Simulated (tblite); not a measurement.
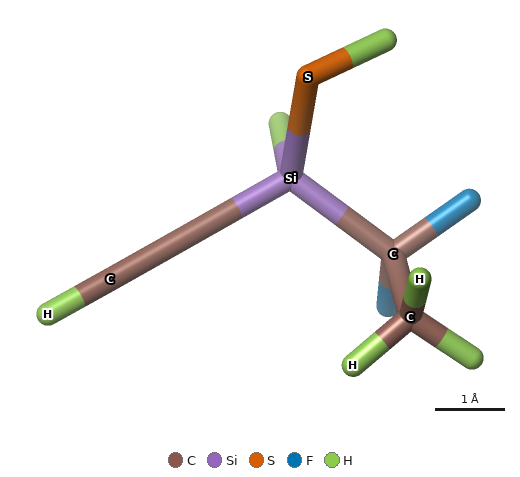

Figure 1. The starting structure (stick view, seen on its broad side).

## Geometry relaxation of C$_{4}$H$_{6}$F$_{2}$SSi

System: C$_{4}$H$_{6}$F$_{2}$SSi.
Method: GFN2-xTB geometry optimisation, gas phase (tblite 0.8.0).

It belongs to a series of runs on one base structure; here: H on Si replaced by ethynyl.

Input file
```
{"job": {"kind": "relax", "xc": "GFN2-xTB", "basis": "xTB"}, "charge": 0, "multiplicity": 1}
C      3.053200    -0.693200     0.359600
C      2.033400    -0.033400     0.285000
Si     0.475900     0.986100     0.187100
S      0.405500     1.804200    -1.834000
C     -1.084200     0.020600     0.540100
C     -1.305800    -1.258500    -0.255500
F     -1.121400    -0.289000     1.857800
F     -2.158300     0.836100     0.324700
H      3.947000    -1.267000     0.416800
H      0.589300     2.166700     1.090200
H     -0.720400     2.505800    -1.656000
H     -2.248800    -1.726400     0.051400
H     -0.509000    -1.984300    -0.057200
H     -1.357000    -1.068100    -1.332100
```

The first line tells a small driver script what to run in tblite; the rest is the geometry in Å.

Hardware: 1 CPU thread, shared host.

Run as:
```bash
OMP_NUM_THREADS=1 python <driver script> task.json out
```

The program's output
```
step      E/eV     max force
  0    -707.60661    2.347
  1    -707.68443    2.436
  2    -707.70033    2.190
  3    -707.73482    0.234
  4    -707.73780    0.144
  5    -707.74164    0.208
  6    -707.74297    0.130
  7    -707.74458    0.101
  8    -707.74570    0.100
  9    -707.74674    0.090
 10    -707.74766    0.087
 11    -707.74857    0.081
 12    -707.74927    0.073
 13    -707.74983    0.071
 14    -707.75038    0.055
 15    -707.75102    0.067
 16    -707.75177    0.080
 17    -707.75265    0.085
 18    -707.75372    0.099
 19    -707.75494    0.100
 20    -707.75609    0.076
 21    -707.75703    0.081
 22    -707.75789    0.071
 23    -707.75887    0.088
 24    -707.76006    0.104
 25    -707.76136    0.098
 26    -707.76268    0.088
 27    -707.76393    0.099
 28    -707.76497    0.078
 29    -707.76570    0.069
 30    -707.76623    0.062
 31    -707.76677    0.068
 32    -707.76732    0.096
 33    -707.76782    0.106
 34    -707.76838    0.065
 35    -707.76885    0.062
 36    -707.76913    0.063
 37    -707.76965    0.047
 38    -707.76992    0.037
 39    -707.77007    0.029
 40    -707.77020    0.037
 41    -707.77043    0.043
 42    -707.77074    0.054
 43    -707.77103    0.042
 44    -707.77120    0.034
 45    -707.77132    0.032
 46    -707.77147    0.034
 47    -707.77169    0.047
 48    -707.77188    0.040
 49    -707.77197    0.022
 50    -707.77202    0.019
 51    -707.77207    0.025
 52    -707.77216    0.034
 53    -707.77226    0.032
 54    -707.77233    0.019
 55    -707.77236    0.016
 56    -707.77239    0.020
 57    -707.77245    0.031
 58    -707.77252    0.036
 59    -707.77259    0.021
 60    -707.77262    0.011
 61    -707.77264    0.011
 62    -707.77265    0.012
 63    -707.77268    0.013
 64    -707.77270    0.011
 65    -707.77272    0.011
 66    -707.77273    0.011
 67    -707.77275    0.011
 68    -707.77276    0.006
```

Trajectory as extended XYZ (Å, eV, eV/Å), 7 of the 69 frames kept, from step=0 to step=68
```
14
Properties=species:S:1:pos:R:3:forces:R:3 step=0 energy=-707.60661
C     3.0532   -0.6932    0.3596   -0.9670   0.6100  -0.0890
C     2.0334   -0.0334    0.2850    0.6890  -0.7030   0.0990
Si    0.4759    0.9861    0.1871    1.8910   1.3370  -0.3820
S     0.4055    1.8042   -1.8340   -0.2130  -0.0600   0.2940
C    -1.0842    0.0206    0.5401   -0.6340  -1.1590  -0.5400
C    -1.3058   -1.2585   -0.2555   -0.0770  -0.5300  -0.1340
F    -1.1214   -0.2890    1.8578   -0.1510  -0.0510   0.6730
F    -2.1583    0.8361    0.3247   -0.3750   0.3370   0.1100
H     3.9470   -1.2670    0.4168   -0.3560   0.2510  -0.0270
H     0.5893    2.1667    1.0902   -0.1430  -0.4860  -0.1980
H    -0.7204    2.5058   -1.6560    0.1950  -0.1730  -0.0330
H    -2.2488   -1.7264    0.0514    0.1140   0.1870  -0.0270
H    -0.5090   -1.9843   -0.0572   -0.0640   0.3170  -0.0300
H    -1.3570   -1.0681   -1.3321    0.0930   0.1220   0.2840
14
Properties=species:S:1:pos:R:3:forces:R:3 step=11 energy=-707.74857
C     3.0262   -0.6827    0.3499    0.0000  -0.0310  -0.0010
C     2.0035   -0.0542    0.2749   -0.0200   0.0240  -0.0110
Si    0.5270    1.0415    0.1642    0.0600  -0.0090   0.0140
S     0.4136    1.7958   -1.8521    0.0050  -0.0190   0.0790
C    -1.0790   -0.0012    0.5312    0.0310   0.0490  -0.0070
C    -1.3046   -1.2743   -0.2558    0.0110   0.0240   0.0010
F    -1.1190   -0.2857    1.8748   -0.0030   0.0210  -0.0240
F    -2.1519    0.8470    0.3362   -0.0260  -0.0300   0.0390
H     3.9090   -1.2533    0.4166   -0.0420   0.0050  -0.0080
H     0.5692    2.1426    1.1211   -0.0210  -0.0290  -0.0220
H    -0.7126    2.4664   -1.6502   -0.0310  -0.0190  -0.0450
H    -2.2482   -1.7271    0.0423   -0.0190  -0.0140   0.0110
H    -0.4939   -1.9695   -0.0583    0.0270   0.0110   0.0010
H    -1.3401   -1.0458   -1.3170    0.0300   0.0170  -0.0270
14
Properties=species:S:1:pos:R:3:forces:R:3 step=23 energy=-707.75887
C     2.9850   -0.7195    0.3371   -0.0260   0.0280   0.0010
C     1.9837   -0.0562    0.2690   -0.0030   0.0300   0.0300
Si    0.5278    1.0698    0.1851   -0.0690  -0.0140   0.0150
S     0.4359    1.8129   -1.8340   -0.0010   0.0160   0.0280
C    -1.0780    0.0263    0.5458    0.0120  -0.0730  -0.0480
C    -1.2685   -1.2422   -0.2599   -0.0010  -0.0200  -0.0150
F    -1.0906   -0.2799    1.8862   -0.0330   0.0220  -0.0410
F    -2.1815    0.8382    0.3756    0.0740   0.0040   0.0280
H     3.8566   -1.3066    0.3962   -0.0310  -0.0220  -0.0150
H     0.5364    2.1434    1.1712    0.0540   0.0240  -0.0330
H    -0.7702    2.3567   -1.7318   -0.0070  -0.0360   0.0100
H    -2.2103   -1.7189    0.0137    0.0590   0.0110  -0.0030
H    -0.4426   -1.9196   -0.0547   -0.0360   0.0150   0.0000
H    -1.2843   -1.0048   -1.3217    0.0070   0.0160   0.0410
14
Properties=species:S:1:pos:R:3:forces:R:3 step=34 energy=-707.76838
C     2.9208   -0.7498    0.3278   -0.0130   0.0020  -0.0010
C     1.9594   -0.0279    0.3025    0.0290  -0.0240   0.0000
Si    0.5207    1.1159    0.2203   -0.0190  -0.0040   0.0060
S     0.4432    1.8620   -1.7972   -0.0190  -0.0010  -0.0120
C    -1.0659    0.0402    0.5624    0.0070  -0.0200  -0.0240
C    -1.2238   -1.2162   -0.2690    0.0260  -0.0040  -0.0220
F    -1.0860   -0.2927    1.8947   -0.0090   0.0270  -0.0160
F    -2.1772    0.8417    0.4010    0.0040  -0.0190  -0.0040
H     3.7556   -1.3889    0.3533    0.0150  -0.0150   0.0060
H     0.5603    2.1947    1.1962   -0.0060   0.0250   0.0130
H    -0.8450    2.1797   -1.8022   -0.0070  -0.0170   0.0360
H    -2.1578   -1.7210   -0.0215    0.0470   0.0440  -0.0090
H    -0.3874   -1.8797   -0.0654   -0.0090  -0.0080   0.0330
H    -1.2174   -0.9585   -1.3250   -0.0450   0.0130  -0.0050
14
Properties=species:S:1:pos:R:3:forces:R:3 step=45 energy=-707.77132
C     2.9059   -0.7679    0.3276    0.0060  -0.0120   0.0070
C     1.9614   -0.0238    0.3156   -0.0050   0.0080  -0.0130
Si    0.5300    1.1319    0.2318    0.0170   0.0030  -0.0030
S     0.4189    1.8726   -1.7860   -0.0030   0.0000   0.0010
C    -1.0544    0.0508    0.5548    0.0010   0.0110   0.0090
C    -1.2014   -1.2038   -0.2776    0.0070  -0.0020  -0.0020
F    -1.0866   -0.2822    1.8862   -0.0220   0.0200   0.0120
F    -2.1719    0.8407    0.3785    0.0090   0.0230   0.0170
H     3.7268   -1.4260    0.3471    0.0020   0.0040   0.0060
H     0.5615    2.2174    1.2025    0.0040  -0.0120   0.0020
H    -0.8870    2.1025   -1.7749   -0.0190   0.0030   0.0000
H    -2.1344   -1.7048   -0.0256   -0.0030  -0.0180  -0.0150
H    -0.3659   -1.8659   -0.0701    0.0130  -0.0150  -0.0030
H    -1.2035   -0.9419   -1.3320   -0.0060  -0.0130  -0.0180
14
Properties=species:S:1:pos:R:3:forces:R:3 step=57 energy=-707.77245
C     2.9109   -0.7748    0.3333    0.0170  -0.0090  -0.0010
C     1.9702   -0.0265    0.3043   -0.0290   0.0120   0.0010
Si    0.5374    1.1286    0.2298    0.0110   0.0120  -0.0100
S     0.3940    1.8769   -1.7838   -0.0020   0.0030   0.0070
C    -1.0528    0.0549    0.5510    0.0030   0.0110   0.0030
C    -1.1983   -1.2030   -0.2788    0.0030   0.0040   0.0010
F    -1.1038   -0.2681    1.8839   -0.0050   0.0000   0.0030
F    -2.1598    0.8573    0.3602   -0.0090  -0.0110  -0.0010
H     3.7320   -1.4325    0.3610    0.0000   0.0020   0.0020
H     0.5752    2.2101    1.2058    0.0070  -0.0200  -0.0060
H    -0.9147    2.0939   -1.7535    0.0030  -0.0020   0.0000
H    -2.1283   -1.7104   -0.0290   -0.0090   0.0000   0.0070
H    -0.3599   -1.8622   -0.0721    0.0080  -0.0030   0.0040
H    -1.2028   -0.9446   -1.3343    0.0030   0.0030  -0.0100
14
Properties=species:S:1:pos:R:3:forces:R:3 step=68 energy=-707.77276
C     2.9098   -0.7765    0.3341    0.0030  -0.0020  -0.0030
C     1.9654   -0.0329    0.2977   -0.0060   0.0020   0.0000
Si    0.5379    1.1284    0.2263   -0.0010   0.0060  -0.0020
S     0.3865    1.8890   -1.7814    0.0000   0.0020   0.0060
C    -1.0551    0.0587    0.5488    0.0020   0.0000   0.0000
C    -1.1948   -1.2019   -0.2782    0.0000  -0.0010   0.0000
F    -1.1089   -0.2602    1.8825    0.0000   0.0000   0.0000
F    -2.1651    0.8554    0.3525    0.0030   0.0000  -0.0030
H     3.7321   -1.4321    0.3673    0.0020  -0.0030   0.0000
H     0.5938    2.1999    1.2110   -0.0030  -0.0010   0.0000
H    -0.9252    2.0864   -1.7509    0.0010   0.0010  -0.0010
H    -2.1246   -1.7104   -0.0289   -0.0030  -0.0010   0.0000
H    -0.3553   -1.8589   -0.0684    0.0010   0.0010   0.0040
H    -1.1972   -0.9453   -1.3344    0.0000  -0.0030  -0.0020
```

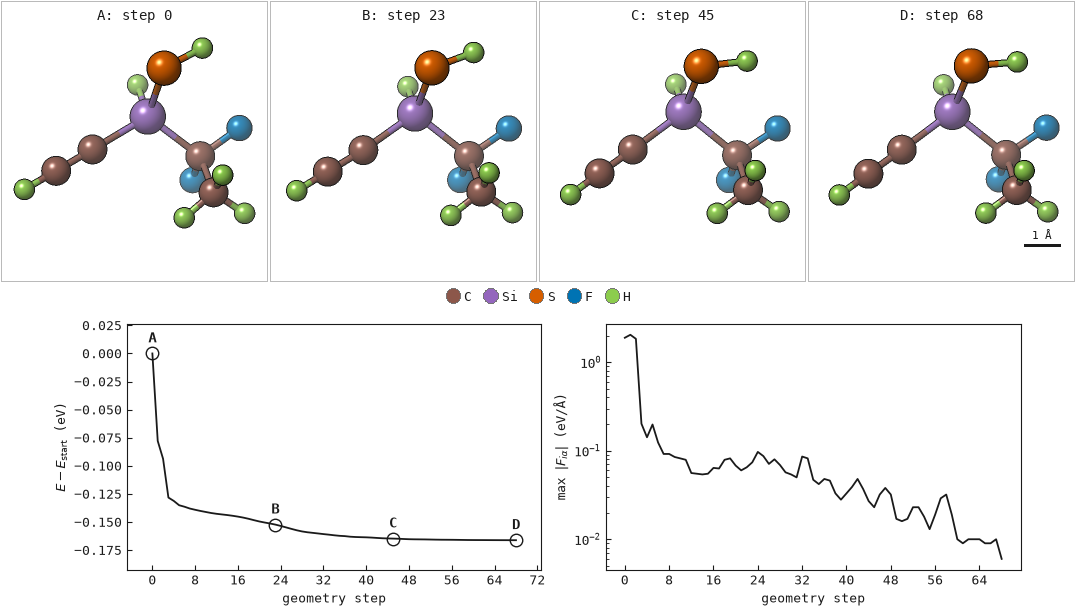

Figure 2. Frames of the relaxation (ball-and-stick view, seen on its broad side) above the curves, on which the letters mark them (steps are counted from 0).

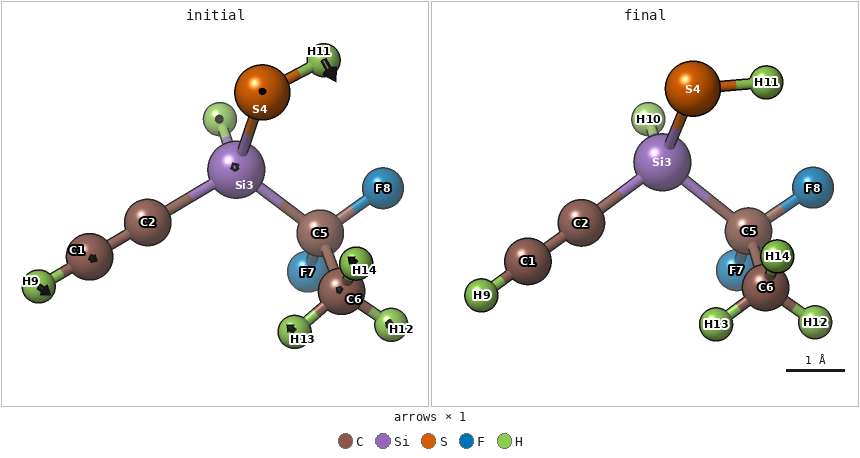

Figure 3. Before (left) and after (right) the relaxation, at one scale (ball-and-stick view, seen on its broad side). The black arrows give the displacements, at true length. Over 68 geometry steps the energy falls by 0.166 eV. Largest force component: 1.9 eV/Å at the start, 0.006 eV/Å at the end. The atom that moves furthest after the best rigid fit is H11 (0.48 Å). Largest moves by element: H 0.48 Å, C 0.17 Å, Si 0.16 Å, S 0.10 Å, F 0.04 Å. Among the contacts that change: Si3–C5 1.868 → 1.946 Å, Si3–H10 1.491 → 1.456 Å, Si3–S4 2.182 → 2.152 Å, C2–Si3 1.864 → 1.842 Å. Among the angles that change: C2–Si3–C5 113.9° → 106.4°, S4–Si3–H10 105.5° → 111.9°, C2–Si3–H10 109.7° → 114.1°. (Atoms are counted from 1 in the order of the input.)

Summary

| quantity | value |
| --- | --- |
| outcome | converged |
| total energy | −707.7728 eV |
| wall time | 0.81 s |
| peak memory | 0.18 GiB |

Hardware: one thread of Arm Neoverse N1. The machine was shared with other jobs.
